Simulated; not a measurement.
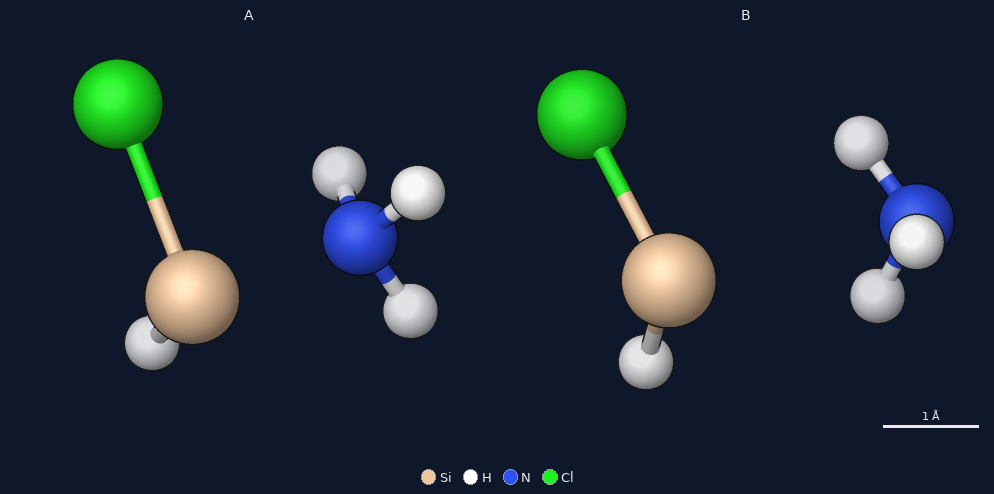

Two geometries of SiNH4Cl, drawn at one scale. One is the start of a relaxation, the other its converged end. The picture is a ball-and-stick view, seen from a free direction.

Level of theory: RKS PBE0-D4/cc-pVDZ. Set-up: no spin polarisation; force threshold 0.03 eV/Å; at most 50 steps.

Which geometry has the lower energy?

Structure A is the relaxed one. The run was meant to prepare an end point of a later path (reaction) calculation, from a guessed geometry; whether the relaxed structure still is that end point isn't judged here. The largest move after the best rigid fit is that of the N atom, 0.70 Å. Largest moves by element: N 0.70 Å, H 0.53 Å, Cl 0.50 Å, Si 0.34 Å. Some distances before and after: N–Si 3.006 → 2.075 Å, Cl–Si 2.126 → 2.190 Å, H–N 1.037 → 1.022 Å. Over 15 accepted moves (17 points after the start) the energy falls by 23.8 kcal/mol. The largest force component goes from 0.84 to 0.024 eV/Å. The line search rejected the trial steps at points 5, 16 of the run, counted from 0. The forces were under the threshold at step 11 (counted from 0), but the run went on from there. Cost: 50 s on 1 thread of Arm Neoverse V1 (shared host), peak memory 0.14 GiB.

Limits of the set-up: the start holds two separate molecules, 2.6 Å apart at their closest, whose relative position is a soft coordinate.
